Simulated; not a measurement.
**Al(100) / 3 layers LiF / Al(100): current against voltage**

Wanted: I(V), the biased transmission and the potential profile of Al(100) / 3 layers LiF / Al(100).

Calculated with an electronic-structure code; plane-wave DFT, PBE+D3(BJ), PAW files; relaxation of a short slab with its lowest layers held, in the first sound run; inputs show where later runs differ.

**1. Set-up**

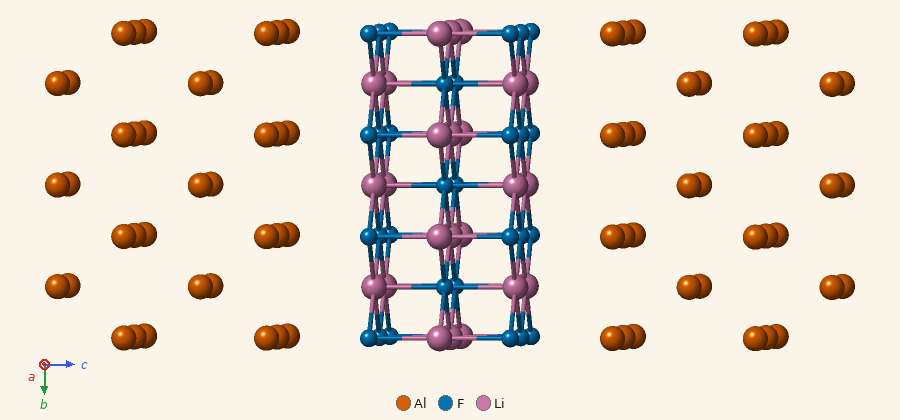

The cell as given, from the side, with the c axis across the page (aluminium orange, fluorine blue, lithium pink). 2×3×1 cells are drawn. Some periodic images of atoms are drawn too.

The cell holds 14 atoms: 8 Al, 3 F and 3 Li. Cell: a = 2.862 Å, b = 2.862 Å, c = 36.948 Å, α = 90.0°, β = 90.0°, γ = 90.0°. It derives from LiF and Al. Vacuum lies along c.

**2. Relaxing the junction's middle**

The distances at the junction aren't known in advance. A short slab of four layers a side finds them cheaply; its lowest layers are held. D3(BJ) dispersion is added in case the barrier binds weakly; it also acts between the metal's atoms, where it tends to overbind.

input.yaml

```yaml
crystal:
  lattice:
    - [2.862347037, 0.0, 0.0]
    - [0.0, 2.862347037, 0.0]
    - [0.0, 0.0, 36.9480592402]
  atoms:
    - { symbol: Al, position: [0.5, 0.5, 0.1623901261] }
    - { symbol: Al, position: [0.0, 0.0, 0.2171693227] }
    - { symbol: Al, position: [0.5, 0.5, 0.2719485193] }
    - { symbol: Al, position: [0.0, 0.0, 0.3267277158] }
    - { symbol: F, position: [0.0, 0.0, 0.4052162768] }
    - { symbol: Li, position: [0.5, 0.5, 0.4052162768] }
    - { symbol: F, position: [0.5, 0.5, 0.4594024685] }
    - { symbol: Li, position: [0.0, 0.0, 0.4594024685] }
    - { symbol: F, position: [0.0, 0.0, 0.5135886601] }
    - { symbol: Li, position: [0.5, 0.5, 0.5135886601] }
    - { symbol: Al, position: [0.0, 0.0, 0.5920772211] }
    - { symbol: Al, position: [0.5, 0.5, 0.6468564177] }
    - { symbol: Al, position: [0.0, 0.0, 0.7016356142] }
    - { symbol: Al, position: [0.5, 0.5, 0.7564148108] }
kpoints:
  mp_grid: { grid: [9, 9, 1] }
hamiltonian:
  xc: pbe
  dispersion: d3bj
scf:
  occupations: { method: fermi_dirac, width: 0.1 }
relax:
  f_tol: 0.03
  max_steps: 80
  constraints: [{ sites: [0, 1] }]
output:
  write_potential: true
  write_density: true
  volumetric_format: npy
```

Command:

```console
$ dft run input.yaml --threads 8 --pin off --max-ram 14336MiB --backend cpu --events-out ev --progress --plain --runs-dir out
```

Numbers of over 12 decimals in the logs are rounded to 6 here.

What it wrote:

```text
Warning: crystal.symmetry: narrowed to the stabiliser of the relax constraints — unitary ops 16 → 8; lowered at sites 0, 1, 12, 13 (the operations that carried what is held of a site onto what its image site leaves free; the constrained walk keeps no symmetry that its constraints do not admit)
Engine: dft, x86_64-unknown-linux-gnu
Pseudopotentials: kind: paw
Pseudopotential: Al, paw, valence charge 3, recommended cutoff 420 eV (normal), Al.paw
Pseudopotential: F, paw, valence charge 7, recommended cutoff 420 eV (normal), F.paw
Pseudopotential: Li, paw, valence charge 3, recommended cutoff 420 eV (normal), Li.paw
Functional definition: PBE
  parameter kappa = 0.804
  parameter beta = 0.066725
  exchange = pbe_x(kappa = kappa, mu = beta*pi^2/3)
  correlation = pbe_c(beta = beta)
Crystal: 14 atoms, lattice volume = 302.717 Å³
Basis set: ecut = 420 eV, 5919 PW (Γ), exchange–correlation on 40×40×500 points (8 copies of the dense FFT grid, shifted against one another)
Bands: 41, of which v1, the nominal top of the filled ones, is band 27 counted from 1 (26 counted from 0)
Symmetry: 8 space group operations
k-points: 15 of 81
Non-local potential: Al, projectors of the file, l = 0: 2, l = 1: 2, l = 2: 1
Non-local potential: F, projectors of the file, l = 0: 2, l = 1: 2, l = 2: 1
Non-local potential: Li, projectors of the file, l = 0: 3, l = 1: 2, l = 2: 1
PAW form: soft (Blöchl's): semilocal exchange-correlation on the pseudo side does not see the compensation charge
PAW one-centre angular grid: Al, 110 points (default); XC on 64 Gauss nodes
PAW one-centre angular grid: F, 110 points (default); XC on 64 Gauss nodes
PAW one-centre angular grid: Li, 110 points (default); XC on 64 Gauss nodes
Initial density: superposition of atomic densities (neutral atoms: chi_scale 0, normalization atom), corrected by the library's trained network
Initial wavefunctions: pseudopotential atomic-orbital guess
Functional: x = pbe(κ = 0.804, μ = 0.219515), c = pbe(β = 0.066725)
SCF iter   1: F=—  HF=-7349.364315 eV  |F-HF|=—  |Δ(HF+E_count)|=         —  Δρ=1.32e-3  dr2=5.96e-2  ethr=1.77e-3  ⟨swp⟩=9.2  Hψ=3366  notcnv=0  defer=14
preconditioner: auto → LDOS  [metal: Δε(μ)=0.061 eV  Ē_g=8.102 eV  σ=0.100 eV  W_gap=0.15  n_scr=24 (ndim 8)  ℏωp=13.8 eV  f_vac=0.294  D(μ)=5.69/eV (n_scr^D=20)  β→1.0]
SCF iter   2: F=—  HF=-7349.364023 eV  |F-HF|=—  |Δ(HF+E_count)|=   2.91e-4  Δρ=1.76e-3  dr2=8.87e-3  ethr=1.10e-4  ⟨swp⟩=2.1  Hψ=996  notcnv=0  defer=42
SCF iter   3: F=—  HF=-7349.364064 eV  |F-HF|=—  |Δ(HF+E_count)|=   4.02e-5  Δρ=1.87e-3  dr2=7.09e-3  ethr=1.64e-5  ⟨swp⟩=2.1  Hψ=863  notcnv=0  defer=42
SCF iter   4: F=—  HF=-7349.362368 eV  |F-HF|=—  |Δ(HF+E_count)|=   1.70e-3  Δρ=5.38e-4  dr2=8.29e-4  ethr=1.31e-5  ⟨swp⟩=2.0  Hψ=954  notcnv=0  defer=39
SCF iter   5: F=—  HF=-7349.362136 eV  |F-HF|=—  |Δ(HF+E_count)|=   2.32e-4  Δρ=1.89e-4  dr2=8.42e-5  ethr=1.53e-6  ⟨swp⟩=2.0  Hψ=825  notcnv=0  defer=39
SCF iter   6: F=-7349.362112 eV  HF=-7349.362116 eV  |F-HF|=3.64e-6  |Δ(HF+E_count)|=   2.04e-5  Δρ=4.29e-5  dr2=4.92e-6  ethr=4.17e-8  ⟨swp⟩=12.9  Hψ=5935  notcnv=0
SCF 1 converged in 6 iterations: F = -7349.362112 eV  dr2 = 4.92e-6
  greatest PAW one-centre occupation: 1.000 electrons in one spin orbital (limit 2), on the Li atom at site 7 (counted from 0), in its partial waves of l = 0
relax step   1: F+E_penalty+E_count = -7349.36211218 eV  Δ(F+E_penalty+E_count) = +0.000e0 eV  max|allowed force component| = 1.200e-1 eV/Å  Δτ_max = 0.0000 Å  (6 SCF iters, dr2 threshold 2.25e-5 eV, accepted)
Initial density: handed on by an earlier stage of this run
Initial wavefunctions: those handed on with the density
iter 1 solved again at ethr=1.03e-4 eV; its pass at ethr=3.10e-3 eV (dr2=5.58e-2 eV) is discarded
SCF iter   1: F=—  HF=-7349.378079 eV  |F-HF|=—  |Δ(HF+E_count)|=         —  Δρ=1.37e-3  dr2=5.20e-2  ethr=1.03e-4  ⟨swp⟩=1.1  Hψ=1875  notcnv=0  defer=68
preconditioner: auto → LDOS  [metal: Δε(μ)=0.033 eV  Ē_g=8.001 eV  σ=0.100 eV  W_gap=0.08  n_scr=24 (ndim 8)  ℏωp=13.8 eV  f_vac=0.292  D(μ)=5.51/eV (n_scr^D=20)  β→1.0]
SCF iter   2: F=—  HF=-7349.371403 eV  |F-HF|=—  |Δ(HF+E_count)|=   6.68e-3  Δρ=6.06e-4  dr2=4.83e-3  ethr=9.62e-5  ⟨swp⟩=2.1  Hψ=778  notcnv=0  defer=68
SCF iter   3: F=—  HF=-7349.371247 eV  |F-HF|=—  |Δ(HF+E_count)|=   1.56e-4  Δρ=5.56e-4  dr2=1.69e-3  ethr=8.95e-6  ⟨swp⟩=2.0  Hψ=987  notcnv=0  defer=65
SCF iter   4: F=—  HF=-7349.371009 eV  |F-HF|=—  |Δ(HF+E_count)|=   2.38e-4  Δρ=4.50e-4  dr2=4.41e-4  ethr=3.13e-6  ⟨swp⟩=2.0  Hψ=866  notcnv=0  defer=65
SCF iter   5: F=—  HF=-7349.371076 eV  |F-HF|=—  |Δ(HF+E_count)|=   6.65e-5  Δρ=5.26e-5  dr2=2.51e-5  ethr=8.16e-7  ⟨swp⟩=2.0  Hψ=866  notcnv=0  defer=65
SCF iter   6: F=—  HF=-7349.371075 eV  |F-HF|=—  |Δ(HF+E_count)|=   1.09e-6  Δρ=1.19e-5  dr2=1.80e-6  ethr=4.64e-8  ⟨swp⟩=2.0  Hψ=809  notcnv=0  defer=65
SCF iter   7: F=-7349.371075 eV  HF=-7349.371075 eV  |F-HF|=4.32e-8  |Δ(HF+E_count)|=   4.43e-7  Δρ=6.19e-6  dr2=2.10e-7  ethr=1.67e-9  ⟨swp⟩=10.1  Hψ=4139  notcnv=0
SCF 2 converged in 7 iterations: F = -7349.371075 eV  dr2 = 2.10e-7
  Residual-converged pass: ⟨swp⟩=1.1  Hψ=676  notcnv=0  max |occ|·‖R‖ = 7.0e-9 eV (tolerance 1.0e-8 eV)  dr2=2.10e-7  dr2_onsite=4.38e-9  max |Δocc| = 1.1e-11
relax step   2: F+E_penalty+E_count = -7349.37107495 eV  Δ(F+E_penalty+E_count) = -8.963e-3 eV  max|allowed force component| = 3.539e-2 eV/Å  Δτ_max = 0.0629 Å  (7 SCF iters, dr2 threshold 9.00e-7 eV, accepted)
SCF iter   1: F=—  HF=-7349.379100 eV  |F-HF|=—  |Δ(HF+E_count)|=         —  Δρ=1.23e-3  dr2=1.41e-1  ethr=7.08e-4  ⟨swp⟩=4.1  Hψ=1525  notcnv=0  defer=68
preconditioner: auto → LDOS  [metal: Δε(μ)=0.041 eV  Ē_g=8.064 eV  σ=0.100 eV  W_gap=0.10  n_scr=24 (ndim 8)  ℏωp=13.8 eV  f_vac=0.291  D(μ)=5.08/eV (n_scr^D=20)  β→1.0]
SCF iter   2: F=—  HF=-7349.373702 eV  |F-HF|=—  |Δ(HF+E_count)|=   5.40e-3  Δρ=4.08e-4  dr2=3.40e-3  ethr=2.61e-4  ⟨swp⟩=1.3  Hψ=744  notcnv=0  defer=66
SCF iter   3: F=—  HF=-7349.373483 eV  |F-HF|=—  |Δ(HF+E_count)|=   2.19e-4  Δρ=1.97e-4  dr2=5.42e-4  ethr=6.29e-6  ⟨swp⟩=2.0  Hψ=786  notcnv=0  defer=66
SCF iter   4: F=—  HF=-7349.373460 eV  |F-HF|=—  |Δ(HF+E_count)|=   2.30e-5  Δρ=1.45e-4  dr2=5.34e-5  ethr=1.00e-6  ⟨swp⟩=2.1  Hψ=848  notcnv=0  defer=66
SCF iter   5: F=—  HF=-7349.373572 eV  |F-HF|=—  |Δ(HF+E_count)|=   1.12e-4  Δρ=7.63e-5  dr2=1.34e-5  ethr=9.89e-8  ⟨swp⟩=2.1  Hψ=947  notcnv=0  defer=66
SCF iter   6: F=—  HF=-7349.373569 eV  |F-HF|=—  |Δ(HF+E_count)|=   2.85e-6  Δρ=1.24e-5  dr2=6.58e-7  ethr=2.48e-8  ⟨swp⟩=2.6  Hψ=832  notcnv=0  defer=66
SCF iter   7: F=—  HF=-7349.373569 eV  |F-HF|=—  |Δ(HF+E_count)|=   8.56e-8  Δρ=5.87e-6  dr2=1.01e-7  ethr=1.85e-10  ⟨swp⟩=10.1  Hψ=4003  notcnv=0
SCF iter   8: F=-7349.373569 eV  HF=-7349.373569 eV  |F-HF|=8.95e-10  |Δ(HF+E_count)|=   2.64e-8  Δρ=1.00e-6  dr2=8.35e-9  ethr=1.85e-10  ⟨swp⟩=9.0  Hψ=3501  notcnv=0
SCF 3 converged in 8 iterations: F = -7349.373569 eV  dr2 = 8.35e-9
relax step   3: F+E_penalty+E_count = -7349.37356889 eV  Δ(F+E_penalty+E_count) = -2.494e-3 eV  max|allowed force component| = 3.041e-2 eV/Å  Δτ_max = 0.0647 Å  (8 SCF iters, accepted)
SCF iter   1: F=—  HF=-7349.374269 eV  |F-HF|=—  |Δ(HF+E_count)|=         —  Δρ=4.20e-4  dr2=4.38e-3  ethr=3.64e-4  ⟨swp⟩=2.4  Hψ=1141  notcnv=0  defer=58
preconditioner: auto → LDOS  [metal: Δε(μ)=0.039 eV  Ē_g=8.086 eV  σ=0.100 eV  W_gap=0.10  n_scr=24 (ndim 8)  ℏωp=13.8 eV  f_vac=0.291  D(μ)=5.19/eV (n_scr^D=20)  β→1.0]
SCF iter   2: F=—  HF=-7349.373958 eV  |F-HF|=—  |Δ(HF+E_count)|=   3.10e-4  Δρ=2.27e-4  dr2=4.68e-4  ethr=8.12e-6  ⟨swp⟩=2.0  Hψ=911  notcnv=0  defer=59
SCF iter   3: F=—  HF=-7349.373895 eV  |F-HF|=—  |Δ(HF+E_count)|=   6.29e-5  Δρ=1.26e-4  dr2=9.58e-5  ethr=8.67e-7  ⟨swp⟩=2.0  Hψ=823  notcnv=0  defer=59
SCF iter   4: F=—  HF=-7349.374000 eV  |F-HF|=—  |Δ(HF+E_count)|=   1.05e-4  Δρ=9.00e-5  dr2=1.97e-5  ethr=1.77e-7  ⟨swp⟩=2.0  Hψ=922  notcnv=0  defer=59
SCF iter   5: F=—  HF=-7349.373996 eV  |F-HF|=—  |Δ(HF+E_count)|=   4.13e-6  Δρ=1.32e-5  dr2=1.67e-6  ethr=3.65e-8  ⟨swp⟩=2.2  Hψ=848  notcnv=0  defer=59
SCF iter   6: F=—  HF=-7349.373996 eV  |F-HF|=—  |Δ(HF+E_count)|=   2.03e-8  Δρ=4.96e-6  dr2=2.24e-7  ethr=3.09e-9  ⟨swp⟩=2.1  Hψ=779  notcnv=0  defer=59
SCF iter   7: F=-7349.373996 eV  HF=-7349.373996 eV  |F-HF|=3.38e-10  |Δ(HF+E_count)|=   6.79e-9  Δρ=1.57e-6  dr2=2.13e-8  ethr=1.85e-10  ⟨swp⟩=9.1  Hψ=3571  notcnv=0
SCF 4 converged in 7 iterations: F = -7349.373996 eV  dr2 = 2.13e-8
relax step   4: F+E_penalty+E_count = -7349.37399594 eV  Δ(F+E_penalty+E_count) = -4.270e-4 eV  max|allowed force component| = 6.781e-3 eV/Å  Δτ_max = 0.0199 Å  (7 SCF iters, accepted)
NSCF: frozen V_eff on 15 k-points
the search or the solves at the SCF's close seem to have found levels that the self-consistency loop had missed (the run counts 1). By its estimate they hold under 1e-12 electrons; where the run keeps them, the occupations were computed again with them
WARN: The output density's exchange-correlation potential varies sharply where the density is thin. Do not read a vacuum level from v_tot or v_xc, or from such a field of the output density. On a cell that repeats whose density bears no net charge and no dipole along the vacuum's axis use v_es (v_loc + v_h of the components); under efield.dipole_correction with no amplitude use v_es + v_field, which holds any externa [...]
SCF converged after 7 iterations
Free energy (F): -7349.373996 eV
Harris-Foulkes:  -7349.373996 eV  (|F-HF|=3.38e-10)
Internal energy: -7349.215835 eV  (E = F + TS)
E sigma→0 (E₀):  -7349.294915 eV
Entropy (-TS):   -0.158161 eV (-11.297 meV/atom)
Fermi energy:    2.717211 eV
--- Per-component energies (eV) ---
  E_band       = -466.755065
  E_kinetic    = 860.878840
  E_local      = -51721.577751  (includes V_loc(G=0)·N_el)
  E_nonlocal   = 204.612147
  E_hartree    = 25515.560519
  E_xc         = -586.725554
  E_vxc        = -576.146417  (∫ρ·V_xc dr)
  E_paw        = -4403.187215  (= ΣΔE_a)
  E_vpaw       = -265.663585  (= ΣTr[D̂ρ^β])
  E_aug_tail   = 0.006529  (compensation charges beyond the density's cutoff)
  E_ewald      = 22784.293403
  E_disp       = -3.076753  (pairwise vdW)
  E_smearing   = -0.158161  (= −TS)
  E_closure    = 0.000000  (closes the sum)
  Σ components = -7349.373996   (vs F -7349.373996, Δ=0.00e0)
--- Forces (eV/Å), atoms counted from 1 ---
  atom   1  Al    -0.00000000    -0.00000000    -0.08825795
  atom   2  Al     0.00000000     0.00000000     0.08150208
  atom   3  Al    -0.00000000     0.00000000    -0.00230641
  atom   4  Al     0.00000000     0.00000000     0.00049215
  atom   5  F      0.00000000     0.00000000     0.00427041
  atom   6  Li     0.00000000    -0.00000000     0.00468418
  atom   7  F     -0.00000000    -0.00000000    -0.00142464
  atom   8  Li     0.00000000    -0.00000000     0.00183480
  atom   9  F     -0.00000000     0.00000000    -0.00678140
  atom  10  Li    -0.00000000    -0.00000000    -0.00119325
  atom  11  Al     0.00000000    -0.00000000     0.00460975
  atom  12  Al     0.00000000     0.00000000     0.00354447
  atom  13  Al    -0.00000000     0.00000000    -0.00605160
  atom  14  Al     0.00000000    -0.00000000     0.00554707
  max |Σ_I F_I| component: 4.70e-4 eV/Å
--- Band table (eV; the first three rows and the last of 15) ---
  k-point 0: bands = [... 23 lower, 0.7888, 0.8518, 4.1478, 4.2680, 6.4132, 6.5423, 7.3343, 7.9561, ... 10 higher]
  k-point 1: bands = [... 23 lower, 0.9867, 1.0473, 4.3440, 4.4587, 5.6806, 5.7439, 6.6161, 6.7125, ... 10 higher]
  k-point 2: bands = [... 23 lower, 1.5738, 1.6338, 2.6518, 2.7200, 3.8764, 3.9222, 4.9698, 5.0902, ... 10 higher]
  k-point 14: bands = [... 23 lower, 1.7706, 1.8353, 2.3430, 2.3445, 2.9645, 3.0220, 3.2367, 3.2806, ... 10 higher]
--- Relaxed structure (4 steps of the walk, 4 accepted, 0 SCFs on fresh bases) ---
  F+E_penalty+E_count = -7349.37399594 eV   max|allowed force component| = 6.781e-3 eV/Å
  atoms:
    - { symbol: Al, position: [0.500000, 0.500000, 0.162390] }
    - { symbol: Al, position: [0.0, 0.0, 0.217169] }
    - { symbol: Al, position: [0.500000, 0.500000, 0.273609] }
    - { symbol: Al, position: [5.921094961281132e-18, 0.0, 0.329089] }
    - { symbol: F, position: [1.7026977399262844e-19, 0.0, 0.405284] }
    - { symbol: Li, position: [0.500000, 0.500000, 0.405782] }
    - { symbol: F, position: [0.500000, 0.500000, 0.459415] }
    - { symbol: Li, position: [0, 0, 0.459417] }
    - { symbol: F, position: [-1.0124368276463963e-19, 0, 0.513548] }
    - { symbol: Li, position: [0.500000, 0.500000, 0.513050] }
    - { symbol: Al, position: [-5.76280712065055e-18, 0, 0.589779] }
    - { symbol: Al, position: [0.500000, 0.500000, 0.645667] }
    - { symbol: Al, position: [3.0613435869757867e-18, 0, 0.702856] }
    - { symbol: Al, position: [0.500000, 0.500000, 0.758729] }
```

Wall time 9.5 s (8 threads of AMD EPYC 7R43, shared host); peak memory 0.91 GiB.

The steps of the relaxation:

```tsv
step	energy less that of the first step (eV)	largest force component (eV/Å)
1	0.0000	0.1200
2	-0.0090	0.0354
3	-0.0115	0.0304
4	-0.0119	0.0068
```

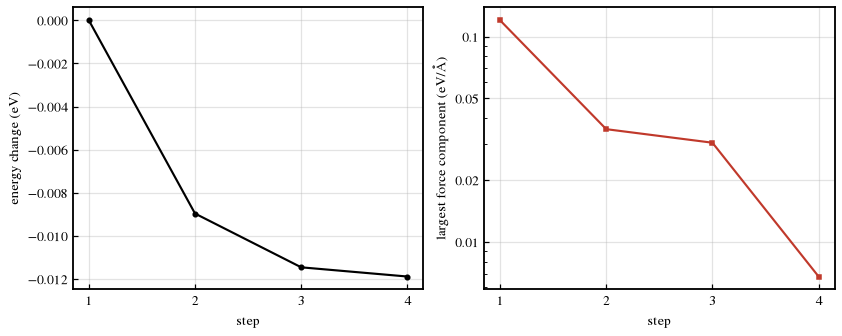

Energy and largest force along the relaxation.

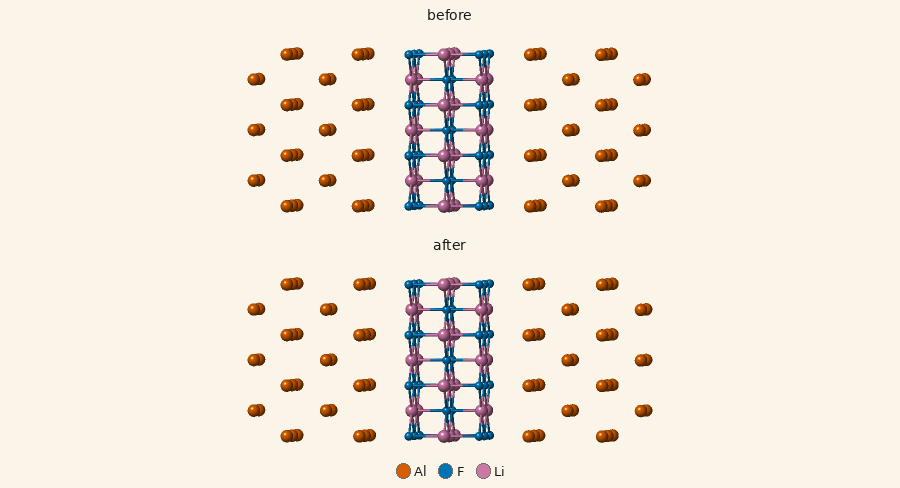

Before and after, at one scale.

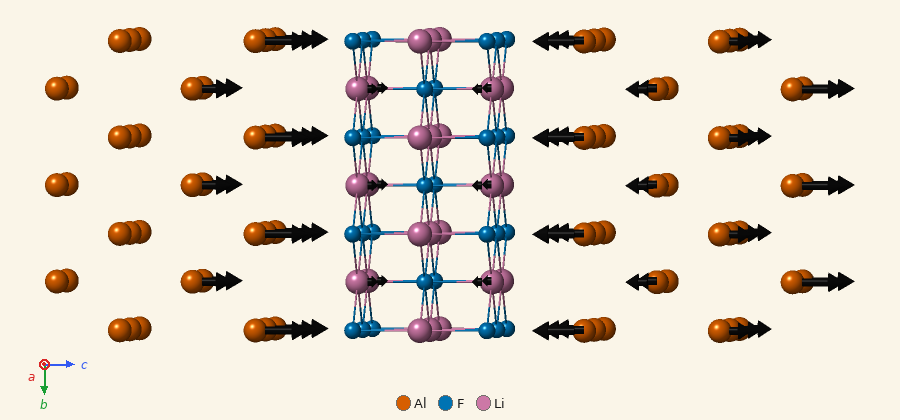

Displacements in the relaxation, exaggerated; the longest in the cell stands for 0.09 Å. 2×3×1 cells are drawn. Some periodic images of atoms are drawn too.

The atoms that moved most (Å):

```tsv
atom	dx	dy	dz	length
Al4	0.000	0.000	0.087	0.087
Al14	0.000	0.000	0.086	0.086
Al11	0.000	0.000	-0.085	0.085
Al3	0.000	0.000	0.061	0.061
Al13	0.000	0.000	0.045	0.045
Al12	0.000	0.000	-0.044	0.044
Li6	0.000	0.000	0.021	0.021
Li10	0.000	0.000	-0.020	0.020
```

This step gave:

| Quantity | Value |
| --- | --- |
| free energy | -7349.3740 eV |
| energy at zero smearing | -7349.2949 eV |
| Fermi energy | 2.717 eV |

The largest force component on a free atom ends at 0.0068 eV/Å, under the tolerance of 0.03, after 4 steps.

(Part 1 of 2 ends here.)

[Logs are printed without paths, hosts, clocks, repeated set-up lines and the standing remarks that a program may print on its own settings, such as how far it seeks lower states.]

[Hosts, paths, dates, database ids (printed as entryN), source tags and the programs' standing remarks are cut or masked in the printed files.]
